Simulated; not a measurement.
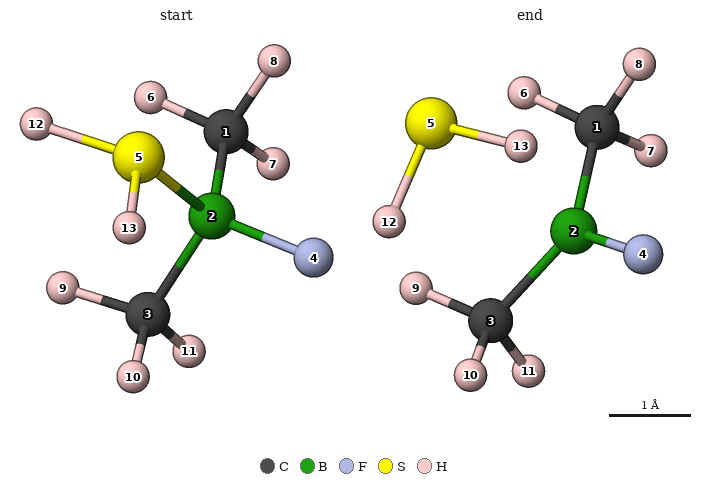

The structure of C$_{2}$H$_{8}$BFS (coarse preliminary run) before (left) and after (right) a relaxation, at one scale.

The picture is a ball-and-stick view, seen from a free direction.

The start comes from a force field.

Method: RKS PBE-D4/def2-SVP.

Input file:
```yaml
crystal:
  periodic: [false, false, false]
  atoms:
    - {symbol: C, position_ang: [-1.482800, -0.352300, -0.055900]}
    - {symbol: B, position_ang: [-0.061600, 0.203400, -0.443900]}
    - {symbol: C, position_ang: [0.993200, -0.937500, -0.158000]}
    - {symbol: F, position_ang: [0.057900, 0.557200, -1.861100]}
    - {symbol: S, position_ang: [0.347700, 1.716000, 0.536800]}
    - {symbol: H, position_ang: [-1.583200, -0.553800, 1.008700]}
    - {symbol: H, position_ang: [-1.757400, -1.201300, -0.668100]}
    - {symbol: H, position_ang: [-2.234600, 0.507000, -0.289400]}
    - {symbol: H, position_ang: [1.016400, -1.191200, 0.975200]}
    - {symbol: H, position_ang: [2.042100, -0.575100, -0.390700]}
    - {symbol: H, position_ang: [0.786900, -1.842100, -0.726100]}
    - {symbol: H, position_ang: [0.361000, 1.418400, 1.905500]}
    - {symbol: H, position_ang: [1.534700, 2.216600, 0.181800]}
basis:
  gaussian: {orbitals: def2-SVP}
hamiltonian: {xc: pbe, dispersion: d4}
relax: {f_tol: 0.03, max_steps: 200}
```

Command:
```bash
dft run in.yaml --threads 4 --pin off --events-out ev --progress --plain --max-ram 10444MiB
```

Question: What changed between the two?

Answer: H12 moves most after the best rigid fit: 1.53 Å. Largest moves by element: H 1.53 Å, S 0.90 Å, B 0.42 Å, F 0.32 Å, C 0.24 Å. Among the contacts that change: B2–S5 1.849 → 3.020 Å, B2–F4 1.466 → 1.360 Å, C1–H8 1.165 → 1.108 Å, C3–H9 1.161 → 1.108 Å. Bonds break: B2–S5 (1.85 → 3.02 Å). Among the angles between lasting bonds that change: H12–S5–H13 109.3° → 91.5°, C1–B2–C3 107.6° → 124.6°, C3–B2–F4 107.2° → 116.9°. Over 31 accepted moves (38 points after the start) the energy falls by 31.7 kcal/mol. Largest force component: 3.3 eV/Å at the start, 0.0081 eV/Å at the end. The line search rejected the trial steps at points 7, 12, 17, 18, 23, 26, 32 of the run, counted from 0. The forces were under the threshold at step 13 (counted from 0), but the run went on from there.

Timing: the run behind this (13 atoms in its input) needed 41 s of wall time on 4 threads of Arm Neoverse V2. The host was shared with other jobs. The program was a development build.
